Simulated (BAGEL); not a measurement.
**FCI/STO-3G (density fitting with cc-pvqz-jkfit) run of BH5S (SMILES [BH3-][SH2+])**

Aim: the vertical ionisation energy of BH5S at FCI/STO-3G (density fitting with cc-pvqz-jkfit), from 2 runs. 

The calculation is run with BAGEL 1.2.2.

1 further run of the same task is left out (set aside as unsound or not needed).

### 1 Starting point

BH5S: 7 atoms, total charge 0, spin state singlet. As SMILES, `[BH3-][SH2+]`. The shape is that of a PBE0-D4/def2-TZVP optimisation.

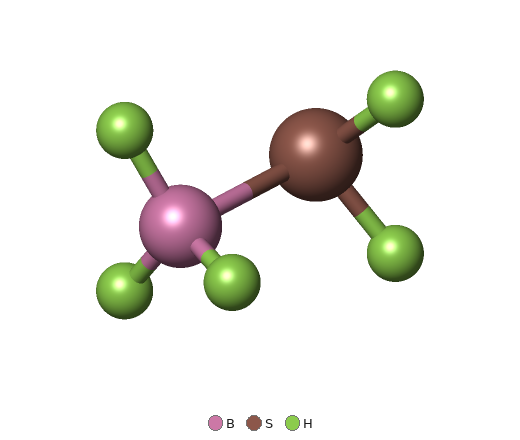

Viewed from a chosen angle; boron pink, sulfur brown, hydrogen green.

### 2 The energy at FCI/STO-3G (density fitting with cc-pvqz-jkfit)

Contents of fci.json:

```json
{ "bagel" : [

{
  "title" : "molecule",
  "basis" : "sto-3g",
  "df_basis" : "cc-pvqz-jkfit",
  "angstrom" : true,
  "geometry" : [
    { "atom" : "B", "xyz" : [   -0.525600,   -0.461500,   -0.504300 ] },
    { "atom" : "S", "xyz" : [    0.568600,    0.977600,    0.290900 ] },
    { "atom" : "H", "xyz" : [   -1.623200,    0.036400,   -0.431500 ] },
    { "atom" : "H", "xyz" : [   -0.344400,   -1.447600,    0.159700 ] },
    { "atom" : "H", "xyz" : [   -0.075400,   -0.482100,   -1.624500 ] },
    { "atom" : "H", "xyz" : [    0.286000,    0.903800,    1.604900 ] },
    { "atom" : "H", "xyz" : [    1.775400,    0.405500,    0.458900 ] }
  ]
},
{ "title" : "hf" },
{ "title" : "fci", "nstate" : 1, "ncore" : 6 }

]}
```

Started as:

```
$ BAGEL_NUM_THREADS=1 BAGEL fci.json > fci.out
```

The log of the run:

```text
* using 1 threads per process

  ===============================================================
  ===============================================================

  *** Geometry ***

  { "atom" : "B", "xyz" : [     -0.993240,     -0.872109,     -0.952989 ] },
  { "atom" : "S", "xyz" : [      1.074498,      1.847396,      0.549721 ] },
  { "atom" : "H", "xyz" : [     -3.067403,      0.068786,     -0.815417 ] },
  { "atom" : "H", "xyz" : [     -0.650822,     -2.735568,      0.301789 ] },
  { "atom" : "H", "xyz" : [     -0.142485,     -0.911037,     -3.069860 ] },
  { "atom" : "H", "xyz" : [      0.540462,      1.707934,      3.032821 ] },
  { "atom" : "H", "xyz" : [      3.355020,      0.766284,      0.867195 ] },

  Number of auxiliary basis functions:      509

  Since a DF basis is specified, we compute 2- and 3-index integrals:
    o Being stored without compression. Storage requirement is 0.001 GB

  Number of basis functions:       19
  Number of electrons      :       26

    * METHOD: MOLECULE                             0.14

  *** RHF ***

  === Nuclear Repulsion ===
    54.7452153616

      * DIIS with orbital gradients will be used.

  === RHF iteration (sto-3g) ===
      0       -420.38958585          0.01246257           0.01
      1       -420.41850314          0.00331906           0.01
      2       -420.42067021          0.00031485           0.01
      3       -420.42068643          0.00005984           0.01
      4       -420.42068709          0.00000714           0.01
      5       -420.42068710          0.00000110           0.01
      6       -420.42068710          0.00000014           0.01
      7       -420.42068710          0.00000002           0.01
      8       -420.42068710          0.00000000           0.01
    * SCF iteration converged.

    * Permanent dipole moment:
           (   -1.199196,    -0.946370,    -1.145763) a.u.

    * METHOD: HF                                   0.10

  ---------------------------
        FCI calculation
  ---------------------------

  Performs exactly the same way as Knowles & Handy 1984 CPL

  o alpha-beta strings
      length:          3432
  o size of the space
      determinant space:  2944656
      spin-adapted space: 736164

  o single displacement lists (alpha)
      length:         84084
  o single displacement lists (beta)
      length:         84084

     guess   0:   closed 1111111......        open .............

  === FCI iteration ===

      0  0      -420.42068710     2.40e-04      4.57
      1  0      -420.51980457     8.71e-05      4.41
      2  0      -420.52826281     2.97e-05      4.55
      3  0      -420.52910491     9.32e-06      4.66
      4  0      -420.52918859     2.92e-06      4.70
      5  0      -420.52919682     1.02e-06      4.83
      6  0      -420.52919779     3.59e-07      4.96
      7  0      -420.52919790     1.24e-07      4.92
      8  0      -420.52919791     4.22e-08      4.78
      9  0      -420.52919791     1.50e-08      4.83
     10  0      -420.52919791     5.13e-09      4.71
     11  0      -420.52919791     1.57e-09      4.80
     12  0      -420.52919791     5.22e-10      4.70
     13  0      -420.52919791     1.71e-10      4.57
     14  0 *    -420.52919791     5.44e-11      4.14

     * ci vector, state   0, <S^2> = -0.0000
       2222222......     0.9637883904
       22.22222.....    -0.0787931631
       22222.2...2..    -0.0623471748
       222222.....2.    -0.0603007451

    * METHOD: FCI                                 71.64

  ===============================================================
```

Run time: 72 s. Hardware: 1 thread of Arm Neoverse V2, shared host; peak memory 4.8 GiB.

### 3 The doublet cation

Contents of fci.json:

```json
{ "bagel" : [

{
  "title" : "molecule",
  "basis" : "sto-3g",
  "df_basis" : "cc-pvqz-jkfit",
  "angstrom" : true,
  "geometry" : [
    { "atom" : "B", "xyz" : [      -0.525600,      -0.461500,      -0.504300 ] },
    { "atom" : "S", "xyz" : [       0.568600,       0.977600,       0.290900 ] },
    { "atom" : "H", "xyz" : [      -1.623200,       0.036400,      -0.431500 ] },
    { "atom" : "H", "xyz" : [      -0.344400,      -1.447600,       0.159700 ] },
    { "atom" : "H", "xyz" : [      -0.075400,      -0.482100,      -1.624500 ] },
    { "atom" : "H", "xyz" : [       0.286000,       0.903800,       1.604900 ] },
    { "atom" : "H", "xyz" : [       1.775400,       0.405500,       0.458900 ] }
  ]
},

{
  "title" : "hf",
  "charge" : 2
},

{
  "title" : "fci",
  "nstate" : 1,
  "charge" : 1,
  "ncore" : 6,
  "nspin" : 1
}

]}
```

Started as:

```
$ BAGEL_NUM_THREADS=1 BAGEL fci.json > fci.out
```

The log of the run:

```text
* using 1 threads per process

  ===============================================================
  ===============================================================

  *** Geometry ***

  { "atom" : "B", "xyz" : [     -0.993240,     -0.872109,     -0.952989 ] },
  { "atom" : "S", "xyz" : [      1.074498,      1.847396,      0.549721 ] },
  { "atom" : "H", "xyz" : [     -3.067403,      0.068786,     -0.815417 ] },
  { "atom" : "H", "xyz" : [     -0.650822,     -2.735568,      0.301789 ] },
  { "atom" : "H", "xyz" : [     -0.142485,     -0.911037,     -3.069860 ] },
  { "atom" : "H", "xyz" : [      0.540462,      1.707934,      3.032821 ] },
  { "atom" : "H", "xyz" : [      3.355020,      0.766284,      0.867195 ] },

  Number of auxiliary basis functions:      509

  Since a DF basis is specified, we compute 2- and 3-index integrals:
    o Being stored without compression. Storage requirement is 0.001 GB

  Number of basis functions:       19
  Number of electrons      :       26

    * METHOD: MOLECULE                             0.14

  *** RHF ***

  === Nuclear Repulsion ===
    54.7452153616

      * DIIS with orbital gradients will be used.

  === RHF iteration (sto-3g) ===
      0       -419.16557892          0.03557303           0.01
      1       -419.28778145          0.02703289           0.01
      2       -419.34936049          0.00414267           0.01
      3       -419.35303402          0.00270339           0.01
      4       -419.35526778          0.00199220           0.00
      5       -419.35839848          0.00129354           0.01
      6       -419.35953295          0.00086647           0.00
      7       -419.36058183          0.00039251           0.01
      8       -419.36059276          0.00025198           0.01
      9       -419.36062677          0.00013423           0.01
     10       -419.36062813          0.00004089           0.01
     11       -419.36062844          0.00000665           0.01
     12       -419.36062846          0.00000303           0.01
     13       -419.36062846          0.00000145           0.01
     14       -419.36062846          0.00000141           0.01
     15       -419.36062846          0.00000138           0.01
     16       -419.36062847          0.00000133           0.01
     17       -419.36062847          0.00000126           0.01
     18       -419.36062851          0.00000077           0.01
     19       -419.36062852          0.00000043           0.01
     20       -419.36062852          0.00000017           0.01
     21       -419.36062852          0.00000008           0.01
     22       -419.36062852          0.00000002           0.01
     23       -419.36062852          0.00000001           0.01
    * SCF iteration converged.

    * Permanent dipole moment:
           (   -0.292413,     0.924531,    -0.780787) a.u.

    * METHOD: HF                                   0.16

  ---------------------------
        FCI calculation
  ---------------------------

  Performs exactly the same way as Knowles & Handy 1984 CPL

  o alpha-beta strings
      length:          3432
  o size of the space
      determinant space:  2944656
      spin-adapted space: 1288287

  o single displacement lists (alpha)
      length:         84084
  o single displacement lists (beta)
      length:         82368

     guess   0:   closed 111111.......        open ......1......

  === FCI iteration ===

      0  0      -420.04860173     2.56e-04      4.46
      1  0      -420.16733164     1.25e-04      4.44
      2  0      -420.18865018     5.45e-05      4.40
      3  0      -420.19211082     2.14e-05      4.43
      4  0      -420.19264773     8.44e-06      4.43
      5  0      -420.19275050     4.24e-06      4.35
      6  0      -420.19278271     2.85e-06      4.43
      7  0      -420.19279585     1.87e-06      4.45
      8  0      -420.19280144     1.25e-06      4.41
      9  0      -420.19280458     1.15e-06      4.47
     10  0      -420.19280758     1.19e-06      4.68
     11  0      -420.19280977     8.27e-07      4.70
     12  0      -420.19281054     3.88e-07      4.70
     13  0      -420.19281069     1.64e-07      4.71
     14  0      -420.19281071     7.00e-08      4.72
     15  0      -420.19281072     3.03e-08      4.70
     16  0      -420.19281072     1.23e-08      4.68
     17  0      -420.19281072     5.86e-09      4.48
     18  0      -420.19281072     5.97e-09      4.53
     19  0      -420.19281072     9.41e-09      4.61
    ** throwing out 1 trial vectors **
     20  0      -420.19281072     1.08e-08      4.64
    ** throwing out 1 trial vectors **
     21  0      -420.19281072     7.10e-09      4.62
    ** throwing out 1 trial vectors **
     22  0      -420.19281072     3.33e-09      4.58
    ** throwing out 1 trial vectors **
     23  0      -420.19281072     1.44e-09      4.48
    ** throwing out 1 trial vectors **
     24  0      -420.19281072     5.94e-10      4.50
    ** throwing out 1 trial vectors **
     25  0      -420.19281072     2.37e-10      4.55
    ** throwing out 1 trial vectors **
     26  0 *    -420.19281072     9.36e-11      4.09

     * ci vector, state   0, <S^2> = 0.7500
       222222a......    -0.9286839404
       222a222......    -0.1560055769
       22.222a2.....    -0.0721234304
       2a22222......     0.0678231512
       222a2a2.b....    -0.0622517699
       22222.2.a....     0.0617481994
       2222.2a....2.    -0.0599055865
       22a222ab.....     0.0565948293

    * METHOD: FCI                                123.72

  ===============================================================
```

It took 2.1 min on 1 thread of Arm Neoverse V2, shared host; peak memory 5.1 GiB.

### 4 What came out

At FCI/STO-3G (density fitting with cc-pvqz-jkfit), 6 core orbitals frozen:

```
                                          quantity          value
                        singlet BH5S: total energy  -420.52920 Eh
                      doublet cation: total energy  -420.19281 Eh
vertical ionisation energy (to the doublet cation)       9.154 eV
```

Removing an electron at fixed nuclei costs 9.15 eV (211 kcal/mol). In a minimal basis such a difference can be off by several eV, whatever the method.
